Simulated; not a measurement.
**Ga$_{3}$O: single-point calculation**

- system: Ga$_{3}$O (Pm-3m, 4 atoms in the cell)
- method: DFT PBE, scalar-relativistic, plane waves, PAW, spin-polarised

The structure was made by swapping elements on the sites of another compound; it need not be a known phase. It belongs to a series of runs on one base structure; here: Cu3Au (L1_2) type (Pm-3m, No. 221).

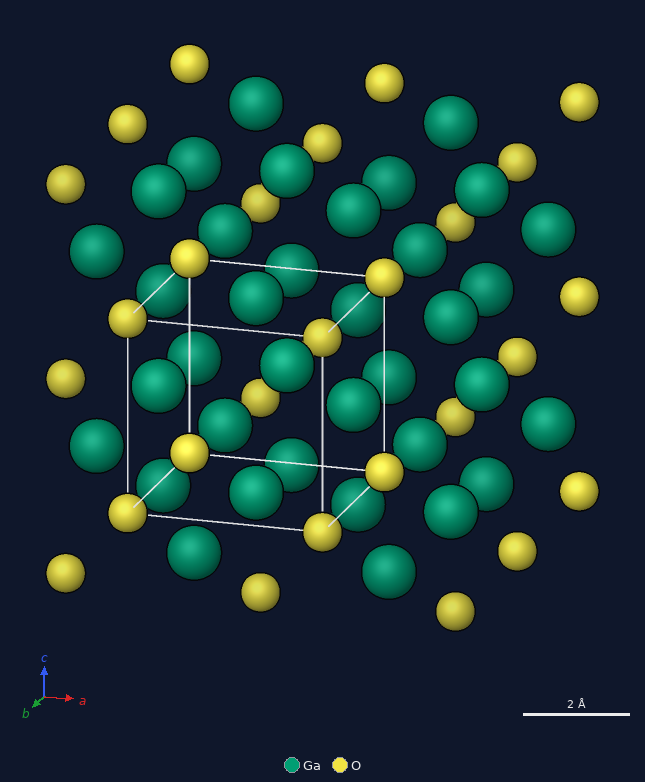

*The structure as given in the input (ball-and-stick view of the cell of the calculation, repeated 2 × 2 × 2, seen at an oblique angle).*

The input:
```yaml
crystal:
  lattice:
    - [3.8909081014, 0.0, 0.0]
    - [0.0, 3.8909081014, 0.0]
    - [0.0, 0.0, 3.8909081014]
  atoms:
    - { symbol: Ga, position: [0.0, 0.5, 0.5] }
    - { symbol: Ga, position: [0.5, 0.0, 0.5] }
    - { symbol: Ga, position: [0.5, 0.5, 0.0] }
    - { symbol: O, position: [0.0, 0.0, 0.0], spin: 1.0 }
basis:
  ecutwfc: 420
kpoints:
  mp_grid: { grid: [6, 6, 6] }
hamiltonian:
  xc: pbe
scf:
  occupations: { method: gaussian, width: 0.1 }
  lower_state_search: "off"
output:
  forces: true
  stress: true
  eigenvalues: true
  populations: true
magnetization:
  spin_polarized: true
```

Command:
```bash
dft run input.yaml --threads 1 --pin off --max-ram 2560MiB --backend cpu --events-out ev --progress --plain --runs-dir out
```

The program's output:
```
Engine: dft, aarch64-unknown-linux-gnu
Pseudopotentials: kind: paw
Pseudopotential: Ga, paw, valence charge 13, recommended cutoff 420 eV (normal), Ga.paw
Pseudopotential: O, paw, valence charge 6, recommended cutoff 420 eV (normal), O.paw
Functional definition: PBE
  parameter kappa = 0.804
  parameter beta = 0.06672455060314922
  exchange = pbe_x(kappa = kappa, mu = beta*pi^2/3)
  correlation = pbe_c(beta = beta)
Crystal: 4 atoms, lattice volume = 58.905 Å³
Basis set: ecut = 420 eV, 1189 PW (Γ), exchange–correlation on 54×54×54 points (8 copies of the dense FFT grid, shifted against one another)
Bands: 28, of which v1, the nominal top of the filled ones, is band 23 counted from 1 (22 counted from 0)
Symmetry: 48 space group operations
Space group: Pm-3m (ITA 221), of the structure as read, at distance tolerance 3.9e-5 Å
Magnetic group: BNS 221.92 (UNI 1594), of the structure as read, at distance tolerance 3.9e-5 Å
k-points: 20 of 216
Non-local potential: Ga, projectors of the file, l = 0: 2, l = 1: 2, l = 2: 3, l = 3: 1
Non-local potential: O, projectors of the file, l = 0: 2, l = 1: 2, l = 2: 1
PAW form: soft (Blöchl's): semilocal exchange-correlation on the pseudo side does not see the compensation charge
PAW one-centre angular grid: Ga, 590 points (default); XC on 64 Gauss nodes
PAW one-centre angular grid: O, 110 points (default); XC on 64 Gauss nodes
Initial density: superposition of atomic densities (chi_scale 0.1, normalization cell, long waves kept (reshape's long-wave potential 0.08 eV rms))
Starting moments: Σ|m| = 1 μB on 1 of 4 sites
Initial wavefunctions: pseudopotential atomic-orbital guess
Functional: x = pbe(κ = 0.804, μ = 0.2195149727645171), c = pbe(β = 0.06672455060314922)
SCF iter   1: F=—  HF=-11916.534075 eV  |F-HF|=—  |Δ(HF+E_count)|=         —  Δρ=9.36e-2 (↑9.36e-2 ↓7.75e-2)  dr2=2.38e1  dr2_m=3.84e-2  M=0.824 μB ∫|m|=0.910 μB  β_m=0.30  ethr=3.10e-3  ⟨swp⟩=5.5  Hψ=4287  notcnv=0
preconditioner: auto → Kerker (q_TF=auto, 2.609 Å⁻¹)  [metal: Δε(μ)=0.024 eV  Ē_g=16.259 eV  σ=0.100 eV  W_gap=0.13  n_scr=18 (ndim 8)  ℏωp=32.5 eV  f_vac=0.000  D(μ)=2.17/eV (n_scr^D=18)]
spin=Collinear: Kerker preconditioning applied to the charge; magnetization (m = ρ↑ − ρ↓) channel mixes plain (no charge-response kernel on spin).
SCF iter   2: F=—  HF=-11913.937179 eV  |F-HF|=—  |Δ(HF+E_count)|=    2.60e0  Δρ=3.11e-2 (↑2.06e-2 ↓3.11e-2)  dr2=5.15e-1  dr2_m=2.69e-1  M=0.196 μB ∫|m|=0.449 μB  β_m=0.30  ethr=3.10e-3  ⟨swp⟩=2.9  Hψ=2610  notcnv=0  defer=33
SCF iter   3: F=—  HF=-11913.953104 eV  |F-HF|=—  |Δ(HF+E_count)|=   1.59e-2  Δρ=2.22e-2 (↑1.89e-2 ↓2.22e-2)  dr2=3.37e-1  dr2_m=1.80e-1  M=0.148 μB ∫|m|=0.388 μB  β_m=0.30  ethr=1.14e-3  ⟨swp⟩=2.0  Hψ=1558  notcnv=0  defer=34
SCF iter   4: F=—  HF=-11913.898378 eV  |F-HF|=—  |Δ(HF+E_count)|=   5.47e-2  Δρ=2.20e-2 (↑2.20e-2 ↓1.07e-2)  dr2=1.16e-1  dr2_m=1.35e-1  M=0.086 μB ∫|m|=0.324 μB  β_m=0.30  ethr=7.49e-4  ⟨swp⟩=2.0  Hψ=2174  notcnv=0  defer=34
SCF iter   5: F=—  HF=-11913.914549 eV  |F-HF|=—  |Δ(HF+E_count)|=   1.62e-2  Δρ=1.38e-2 (↑1.23e-2 ↓1.38e-2)  dr2=9.41e-3  dr2_m=8.74e-2  M=0.091 μB ∫|m|=0.265 μB  β_m=0.30  ethr=2.58e-4  ⟨swp⟩=2.0  Hψ=1643  notcnv=0  defer=33
SCF iter   6: F=—  HF=-11913.936670 eV  |F-HF|=—  |Δ(HF+E_count)|=   2.21e-2  Δρ=1.17e-2 (↑8.84e-3 ↓1.17e-2)  dr2=7.34e-3  dr2_m=5.64e-2  M=0.086 μB ∫|m|=0.224 μB  β_m=0.30  ethr=2.09e-5  ⟨swp⟩=2.1  Hψ=1853  notcnv=0  defer=31
SCF iter   7: F=—  HF=-11913.947151 eV  |F-HF|=—  |Δ(HF+E_count)|=   1.05e-2  Δρ=8.42e-3 (↑8.42e-3 ↓8.24e-3)  dr2=1.16e-4  dr2_m=3.74e-2  M=0.074 μB ∫|m|=0.193 μB  β_m=0.30  ethr=1.63e-5  ⟨swp⟩=1.5  Hψ=1494  notcnv=0  defer=31
Mixer restart at iter 7: flushing history
spin-set hold released at iteration 7 (site moments contracting): the magnetisation degrees of freedom join the quasi-Newton model from the next iteration; the mixer history was flushed
SCF iter   8: F=—  HF=-11913.954961 eV  |F-HF|=—  |Δ(HF+E_count)|=   7.81e-3  Δρ=6.83e-3 (↑6.81e-3 ↓6.83e-3)  dr2=5.22e-5  dr2_m=2.51e-2  M=0.067 μB ∫|m|=0.166 μB  β_m=0.48  ethr=2.58e-7  ⟨swp⟩=2.3  Hψ=2010  notcnv=0  defer=31
SCF iter   9: F=—  HF=-11913.969682 eV  |F-HF|=—  |Δ(HF+E_count)|=   1.47e-2  Δρ=2.54e-3 (↑2.54e-3 ↓1.80e-3)  dr2=3.36e-4  dr2_m=2.53e-3  M=0.030 μB ∫|m|=0.065 μB  β_m=0.62  ethr=1.16e-7  ⟨swp⟩=3.2  Hψ=2843  notcnv=0  defer=33
SCF iter  10: F=—  HF=-11913.971310 eV  |F-HF|=—  |Δ(HF+E_count)|=   1.63e-3  Δρ=5.27e-4 (↑2.79e-4 ↓5.27e-4)  dr2=6.39e-5  dr2_m=8.12e-5  M=0.008 μB ∫|m|=0.017 μB  β_m=0.73  ethr=1.16e-7  ⟨swp⟩=2.7  Hψ=2176  notcnv=0  defer=33
SCF iter  11: F=—  HF=-11913.971441 eV  |F-HF|=—  |Δ(HF+E_count)|=   1.31e-4  Δρ=1.83e-4 (↑1.83e-4 ↓1.27e-4)  dr2=1.25e-5  dr2_m=1.02e-5  M=0.004 μB ∫|m|=0.007 μB  β_m=0.86  ethr=1.16e-7  ⟨swp⟩=2.0  Hψ=1996  notcnv=0  defer=33
SCF iter  12: F=—  HF=-11913.971472 eV  |F-HF|=—  |Δ(HF+E_count)|=   3.09e-5  Δρ=3.51e-5 (↑2.85e-5 ↓3.51e-5)  dr2=6.30e-7  dr2_m=2.44e-7  M=0.001 μB ∫|m|=0.001 μB  β_m=0.79  ethr=2.77e-8  ⟨swp⟩=2.0  Hψ=2011  notcnv=0  defer=33
SCF iter  13: F=—  HF=-11913.971472 eV  |F-HF|=—  |Δ(HF+E_count)|=   9.32e-9  Δρ=1.24e-5 (↑1.24e-5 ↓9.45e-6)  dr2=2.85e-8  dr2_m=5.31e-8  M=0.000 μB ∫|m|=0.000 μB  β_m=0.74  ethr=2.22e-10  ⟨swp⟩=6.6  Hψ=5558  notcnv=0
iter 14 did not close the SCF: its close was put off for a magnetic moment that had not settled (scf_convergence_deferred on its scf_iter line)
SCF iter  14: F=-11913.971472 eV  HF=-11913.971472 eV  |F-HF|=1.84e-8  |Δ(HF+E_count)|=   3.62e-8  Δρ=5.15e-6 (↑4.75e-6 ↓5.15e-6)  dr2=2.70e-9  dr2_m=1.19e-8  M=0.000 μB ∫|m|=0.000 μB  β_m=0.87  ethr=6.34e-11  ⟨swp⟩=4.0  Hψ=3706  notcnv=0
iter 15 did not close the SCF: its close was put off for a magnetic moment that had not settled (scf_convergence_deferred on its scf_iter line)
SCF iter  15: F=-11913.971472 eV  HF=-11913.971472 eV  |F-HF|=2.10e-9  |Δ(HF+E_count)|=   3.86e-8  Δρ=1.57e-6 (↑1.50e-6 ↓1.57e-6)  dr2=2.42e-10  dr2_m=1.19e-9  M=0.000 μB ∫|m|=0.000 μB  β_m=0.94  ethr=6.00e-12  ⟨swp⟩=1.6  Hψ=3480  notcnv=0
SCF iter  16: F=-11913.971472 eV  HF=-11913.971472 eV  |F-HF|=9.09e-12  |Δ(HF+E_count)|=   3.84e-9  Δρ=2.00e-7 (↑1.96e-7 ↓2.00e-7)  dr2=1.95e-11  dr2_m=1.88e-11  M=0.000 μB ∫|m|=0.000 μB  ethr=1.00e-12  ⟨swp⟩=1.1  Hψ=3294  notcnv=0
WARN: the starting moments were not kept: the SCF closed with an absolute magnetisation of 1.0e-5 μB, where they sum to 1 μB in size (1 site). That is at most 0.1 of that sum. Measured as dr2_m measures the in/out step, that magnetisation stands 1.2e-11 eV from none, at or under the dr2_threshold of 1.0e-7 eV: it is no larger than a step whose dr2_m would equal this threshold. The system may hold no moment; this SCF shows only that its start led to no more than that. To try another start: raise the starting moments (crystal.atoms[].spin, magnetization.per_species, magnetization.initial_magnetization, or on a non-collinear deck that types none of these the spinor_matrix: blocks that start its atoms; where the total moment is fixed, keep their sum and leave initial_magnetization as it is; typed ones take the place of any that the run laid by itself, positive ones on a crystal's lanthanoids without a Hubbard term where scf.initial_density.shell_occupations: [] is typed) or, if the notice of its spin-set hold's release reads "site moments contracting" or "site moments show no strong build", lengthen the hold (scf.mixing.spin_hold: { on: { confirm: 4 } }). Each may lead to a state that holds a moment. A second SCF, from the converged charge density, with the starting moments and any scf.initial_density.shell_occupations laid on it anew, would have followed, and was not run: the deck does not ask for one (magnetization.retry_lost_moments is false, the default). To let it run, set magnetization.retry_lost_moments: true and run the deck again, where that key's refused combinations let it; where memory then withholds it, that run's warning says so.
SCF 1 converged in 16 iterations: F = -11913.971472 eV  dr2 = 1.95e-11
  greatest PAW one-centre occupation: 0.995 electrons in one spin orbital (limit 2), on the Ga atom at site 2 (counted from 0), in its partial waves of l = 2
```

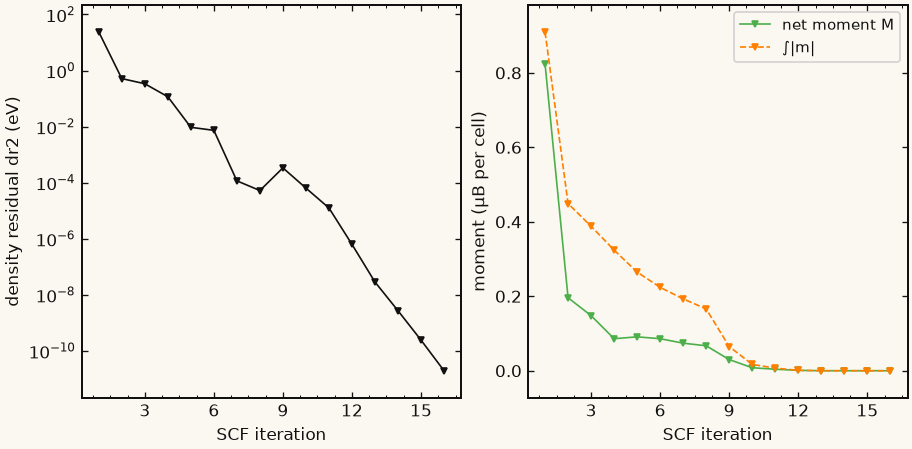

*Convergence of the self-consistent field: density residual dr2 and magnetic moment against the SCF iteration.*

The residual comes down, with one marked jump up, by a factor of about 6, at step 9. The net moment goes from 0.8 to 0.0 μB per cell, and ∫|m| falls to zero.

```
SCF converged after 16 iterations
Magnetization: 0.0000 μB (22.5000 up, 22.5000 down)
Absolute magnetization: 0.0000 μB (∫|ρ↑−ρ↓|, with the PAW one-centre terms)
Spin contamination: 0.0000 ħ² per cell (⟨S²⟩ above its minimum at these occupations)
Per-site moments (μB) at R_I (Å): [(1.3829310794266993e-6, 1.1349060951828662), (1.3829310789984708e-6, 1.1349060951828662), (1.3829310793577091e-6, 1.1349060951828662), (2.0847835616946622e-6, 1.1349060951828662)]
Free energy (F): -11913.971472 eV
Harris-Foulkes:  -11913.971472 eV  (|F-HF|=9.09e-12)
Internal energy: -11913.962710 eV  (E = F + TS)
E sigma→0 (E₀):  -11913.967091 eV
Entropy (-TS):   -0.008762 eV (-2.191 meV/atom)
Fermi energy:    10.572560 eV
--- Per-component energies (eV) ---
  E_band       = -70.918704
  E_kinetic    = 517.431147
  E_local      = -5419.908641  (includes V_loc(G=0)·N_el)
  E_nonlocal   = 1313.564771
  E_hartree    = 2516.860882
  E_xc         = -283.481919
  E_vxc        = -270.306957  (∫ρ·V_xc dr)
  E_paw        = -6110.109493  (= ΣΔE_a)
  E_vpaw       = -1245.422635  (= ΣTr[D̂ρ^β])
  E_aug_tail   = 0.001962  (compensation charges beyond the density's cutoff)
  E_ewald      = -4448.321420
  E_smearing   = -0.008762  (= −TS)
  E_closure    = -0.000000  (closes the sum)
  Σ components = -11913.971472   (vs F -11913.971472, Δ=0.00e0)
--- Forces (eV/Å), atoms counted from 1 ---
  atom   1  Ga     0.00000000    -0.00000000    -0.00000000
  atom   2  Ga     0.00000000    -0.00000000     0.00000000
  atom   3  Ga     0.00000000    -0.00000000    -0.00000000
  atom   4  O     -0.00000000     0.00000000     0.00000000
  max |Σ_I F_I| component: 5.94e-29 eV/Å
--- Stress (GPa, compression-positive) ---
        6.655722       0.000000       0.000000
        0.000000       6.655722       0.000000
       -0.000000       0.000000       6.655722
  P = ⅓ Tr σ = 6.6557 GPa (66.557 kbar)
--- Band table (eV; the first three rows and the last of 40) ---
  k-point 0 ↑: bands = ["-7.0595", "-4.9522", "-4.9375", "-4.9375", "-4.9375", "-4.7924", "-4.7924", "-4.5525", "-4.5525", "-4.5525", "-4.4361", "-4.4361", "-4.3872", "-4.3093", "-4.3093", "-4.3093", "0.3657", "6.5065", "6.5065", "6.5065", "9.3573", "9.3573", "11.1087", "11.1087", "11.1087", "16.5354", "17.3189", "17.3189"]
  k-point 1 ↑: bands = ["-7.0101", "-4.9300", "-4.9183", "-4.9037", "-4.9037", "-4.7860", "-4.7657", "-4.5597", "-4.5567", "-4.5567", "-4.4593", "-4.4354", "-4.4068", "-4.3559", "-4.3559", "-4.3093", "0.4144", "5.5916", "6.7018", "6.7018", "9.3218", "9.5632", "11.0425", "11.0425", "11.9885", "15.9876", "16.4191", "16.4191"]
  k-point 2 ↑: bands = ["-6.9072", "-4.9140", "-4.8463", "-4.8089", "-4.8089", "-4.7697", "-4.6997", "-4.5751", "-4.5727", "-4.5727", "-4.5141", "-4.4685", "-4.4685", "-4.4605", "-4.4325", "-4.3092", "0.5379", "4.3500", "7.1677", "7.1677", "8.8421", "10.1248", "10.7793", "10.7793", "13.9333", "14.0838", "15.3242", "15.3242"]
  k-point 19 ↓: bands = ["-6.8035", "-4.8536", "-4.8536", "-4.8536", "-4.7527", "-4.7527", "-4.7527", "-4.5332", "-4.5064", "-4.5064", "-4.5064", "-4.5007", "-4.5007", "-4.3632", "-4.3632", "-4.3632", "5.3862", "5.4026", "5.4026", "5.4026", "5.8202", "5.8202", "5.8202", "12.4308", "12.4308", "12.4308", "19.6158", "22.8338"]
--- Löwdin populations: 4 sites ---
  site symbol       q [e]    m [muB]
     0     Ga     12.7540     0.0000
     1     Ga     12.7540     0.0000
     2     Ga     12.7540     0.0000
     3      O      6.6092     0.0000
  spilling = 0.002864 (of n_electrons = 45.000000)
```

File populations.tsv:
```
# site	symbol	l	j	q_up	q_dn
# orbitals = lowdin
# n_electrons = 45.000000
# spilling = 0.002864
0	Ga	0_4S	-	0.639017	0.639016
0	Ga	1_4P	-	0.746236	0.746234
0	Ga	2_3D	-	4.991738	4.991738
1	Ga	0_4S	-	0.639017	0.639016
1	Ga	1_4P	-	0.746236	0.746234
1	Ga	2_3D	-	4.991738	4.991738
2	Ga	0_4S	-	0.639017	0.639016
2	Ga	1_4P	-	0.746236	0.746234
2	Ga	2_3D	-	4.991738	4.991738
3	O	0_2S	-	0.951414	0.951414
3	O	1_2P	-	2.353186	2.353184
```

Summary:

| quantity | value |
| --- | --- |
| outcome | converged |
| space group (tolerance 0.01 Å) | Pm-3m (221) |
| electrons treated | 45 |
| free energy | −11913.9715 eV |
| Fermi energy | 10.573 eV |
| gap on the k-point mesh | none (metallic) |
| net moment of the cell | 0.00 μB |
| integrated absolute moment | 0.00 μB |
| pressure | 6.66 GPa |
| largest force (length of the vector) | under 0.001 eV/Å |
| hardware | 1 thread of Arm Neoverse V1, 24 GiB of memory available, shared host |
| wall time | 8.5 s |
| peak memory | 0.34 GiB |

Warnings of the run: some starting moments were not kept. The cell is under a pressure of 6.7 GPa at this level, so it is not at its equilibrium volume.
